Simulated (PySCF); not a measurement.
**C3H6Se, SMILES `C1C[Se]C1`: what the electrons do**

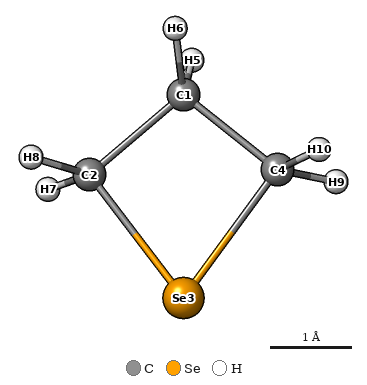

The molecule, with its atoms numbered as below. No frequency check shows the geometry to be a minimum.

Coordinates in Å:

```
C1      -1.7632    0.0000   -0.0002
C2      -0.7786    1.1732    0.0001
Se3      0.8230    0.0000   -0.0000
C4      -0.7786   -1.1732    0.0001
H5      -2.4039    0.0000    0.8816
H6      -2.4040    0.0000   -0.8813
H7      -0.8129    1.7973    0.8910
H8      -0.8129    1.7974   -0.8908
H9      -0.8130   -1.7973    0.8910
H10     -0.8130   -1.7973   -0.8908
```

Part 1: Bonding charge

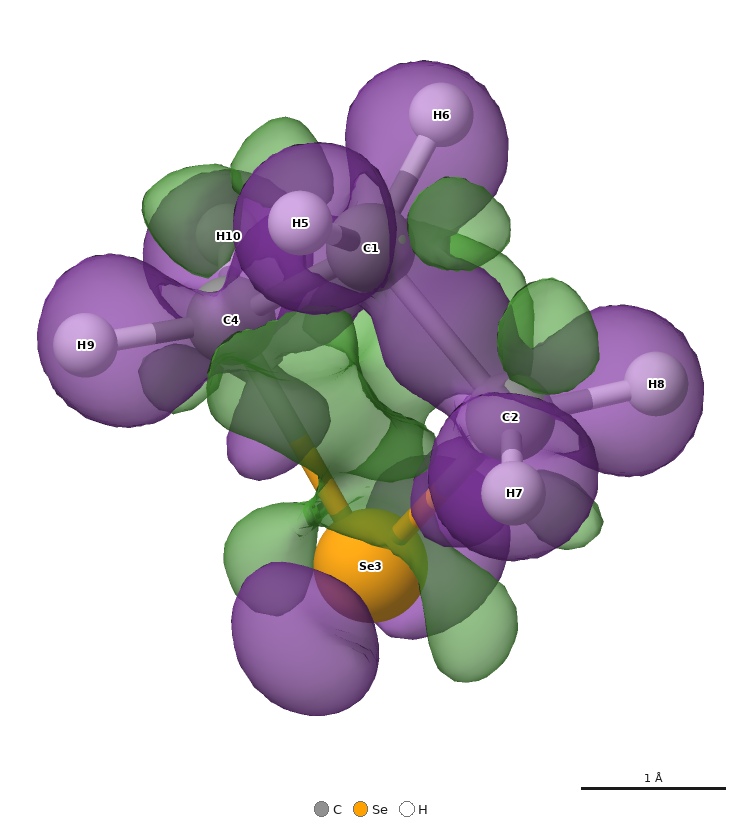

Deformation density (molecule less spherical, spin-averaged free atoms at the same positions), surfaces at ±0.07 e/Å³; purple: gain, green: loss.

Computed with PySCF, B3LYP/def2-SVP, geometry: GFN2-xTB.

Describe the bonding that the map shows.

Answer. C4–H9, C2–H7, C4–H10 and C2–H8: +0.71 e/Å³ at the bond critical point (bond length 1.09 Å, Mayer order 1.0). C1–H6 and C1–H5: +0.69 e/Å³ at the bond critical point (bond length 1.09 Å, Mayer order 0.9). C1–C2 and C1–C4: +0.46 e/Å³ at the bond critical point (bond length 1.53 Å, Mayer order 1.1). C2–Se3 and Se3–C4: +0.15 e/Å³ at the bond critical point (bond length 1.99 Å, Mayer order 1.0). In all, 2.2 electrons gather in the regions of gain relative to the promolecule.

Part 2: Bond critical points

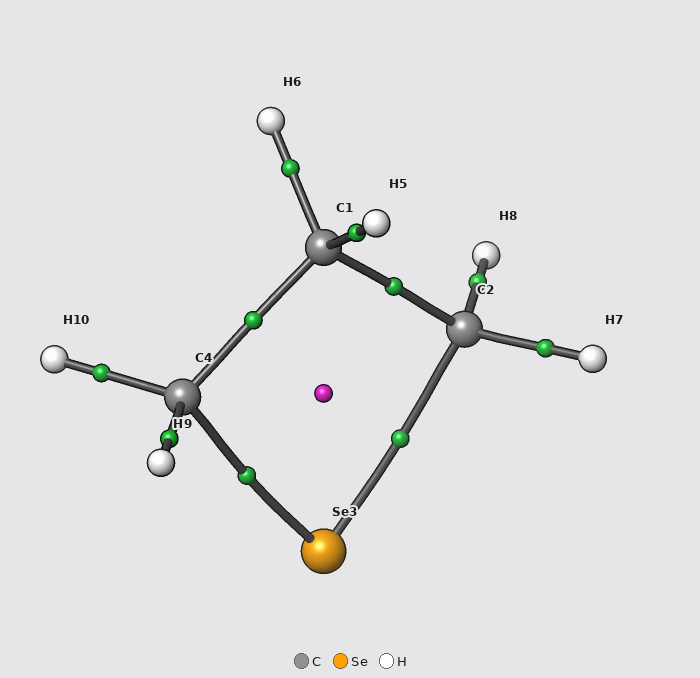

Molecular graph of the electron density (QTAIM): bond paths, bond critical points (green), ring points (magenta, if any); weak paths are dashed.

How many critical points of each kind are there, and does the count close?

Answer. 10 nuclei, 10 bond, 1 ring and 0 cage critical points: 10 − 10 + 1 − 0 = 1, as the Poincaré–Hopf relation requires.

What does the calculation give at each kind of bond critical point?

Answer.
```csv
bond,length (Å),ρ (a.u.),∇²ρ (a.u.),ε,H (a.u.)
C4–H9 (4 alike),1.088,0.281,−1.05,0.00,−0.304
C1–H6 (2 alike),1.089,0.279,−1.03,0.01,−0.300
C1–C2 (2 alike),1.532,0.246,−0.57,0.00,−0.197
C2–Se3 (2 alike),1.985,0.139,−0.14,0.13,−0.083
```

What kind of interaction is C1–H6?

Answer. Shared-shell (covalent): ρ = 0.279, ∇²ρ = −1.03, H = −0.300 a.u.

Part 3: Local ionisation energy

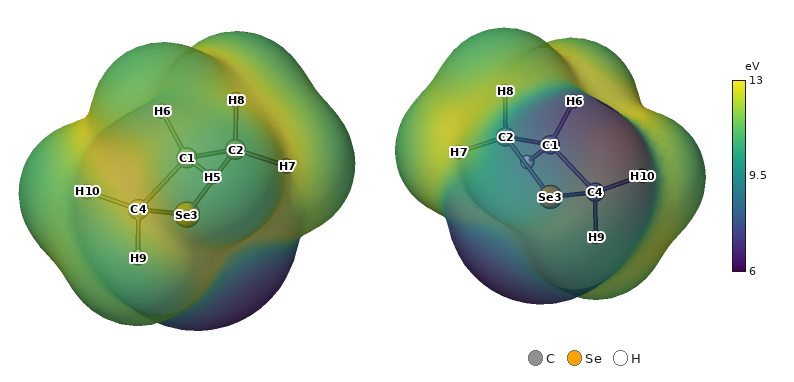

Average local ionisation energy on the surface of electron density 0.001 a.u. (back view left, front view right).

Locate the minima of the map.

Answer. The lowest value is 6.5 eV, 2.4 Å from Se3, and at like points elsewhere. Further minima include 11.0 eV, 1.4 Å from H8, and at like points elsewhere. For comparison, the highest occupied orbital lies at −5.6 eV.

Part 4: Excited states

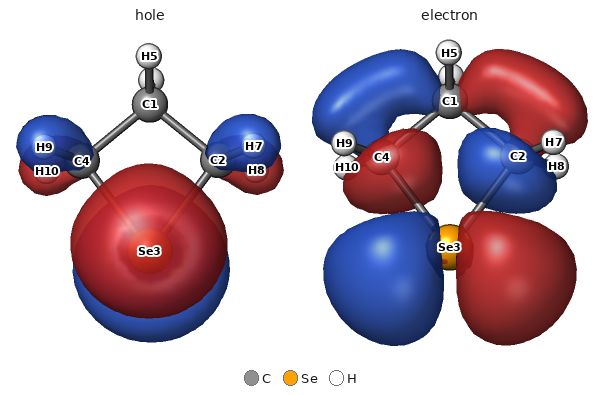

Leading natural transition orbital pair of S₁ (full linear response singlet states); the surfaces enclose about 85 % of each orbital's density.

Level of theory: PBE0/cc-pVDZ (PySCF), at a geometry from GFN2-xTB. Without diffuse functions Rydberg states are missing, so the states' numbers hold for this basis only.

Characterise the state.

Answer. 3.94 eV (315 nm), f = 0.000 (dark), n → σ*; the leading pair carries 100 %; hole on Se3 (83 %), electron on Se3 (56 %) and C2 and C4 (15 % each); their centroids lie 0.3 Å apart. In canonical orbitals it is mainly HOMO → LUMO (100 %). The HOMO–LUMO gap is 5.66 eV.

Part 5: Magnetic shielding

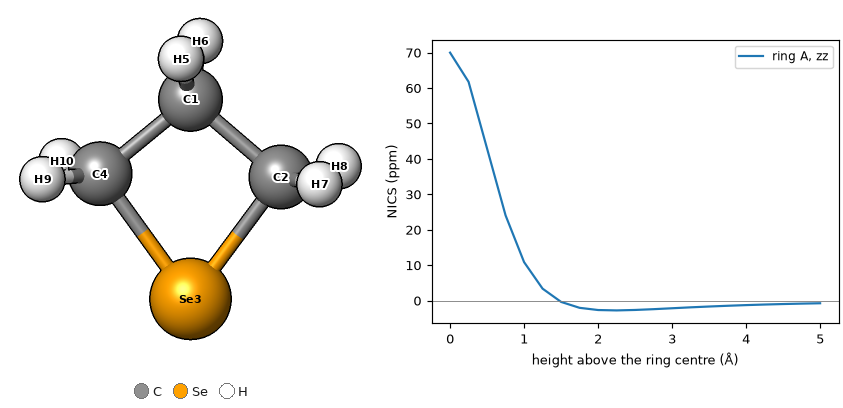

GIAO NICS scans along the ring normals; ring A: 4-membered ring C1/C2/Se3/C4.

PySCF calculation, B3LYP/cc-pVDZ, gas phase; geometry: GFN2-xTB.

Read the scans.

Answer. Ring A is deshielded above its centre; its σ bonds alone give such values, so they don't measure π aromaticity: NICSzz reaches +70.0 ppm at 0.00 Å; NICS(0) = +1.7, NICS(1) = +2.2, NICS(1)zz = +10.8 ppm.

What absolute proton shieldings does the same calculation give?

Answer. From 28.6 ppm (H7, H8, H9 and H10) to 29.0 ppm (H5 and H6).

Part 6: Stretching a bond

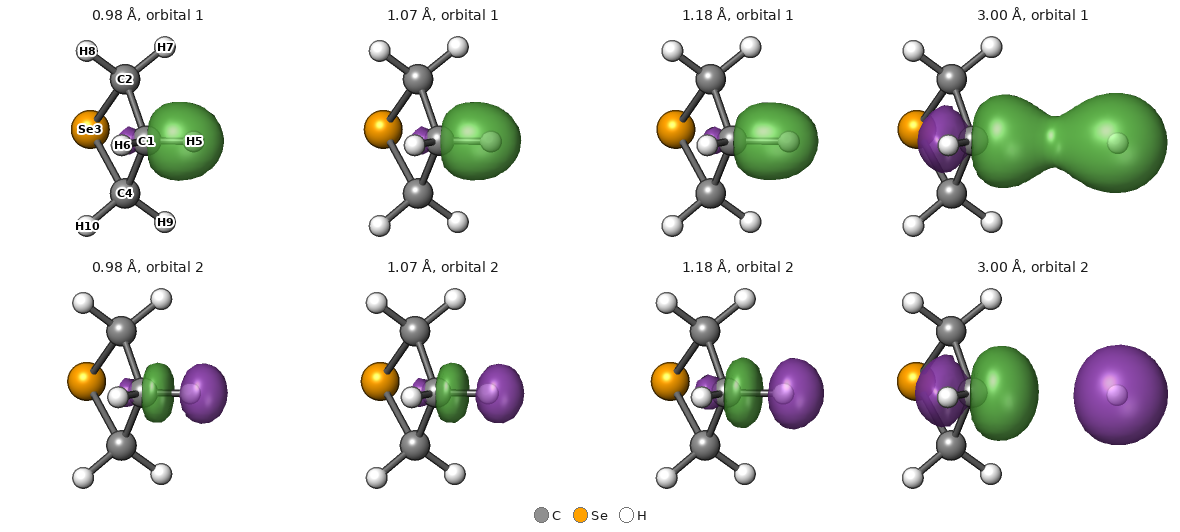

Rigid stretch of the C1–H5 bond. The two CASSCF(2,2) natural orbitals nearest half filling (orbital 1 the more occupied).

PySCF calculation, def2-SVP basis, gas phase; geometry: GFN2-xTB.

How do the occupations change along the stretch?

Answer. 0.98 Å: 1.99 and 0.01; 1.07 Å: 1.98 and 0.02; 1.18 Å: 1.98 and 0.02; 3.00 Å: 1.30 and 0.70. At the longest distance computed (3.00 Å) they are 1.30 and 0.70, and the effective number of unpaired electrons is 1.7.

Where does the UHF solution part from RHF?

Answer. Between 1.44 Å (⟨S²⟩ = 0, the two coincide) and 1.66 Å (⟨S²⟩ = 0.03); at 3.00 Å ⟨S²⟩ is 0.99 and UHF lies 3.3 eV below RHF.

How much energy does the stretch cost?

Answer. By CASSCF, 4.2 eV from the lowest point of the scan (1.07 Å) to 3.00 Å; RHF gives 7.0 eV from its own lowest point. The fragments aren't relaxed and dynamic correlation is missing, so this isn't a bond dissociation energy.

The PySCF runs shown took 13 s, 5 min, 24 s and 8.7 min on 1 thread of Arm Neoverse V1, on a shared host.
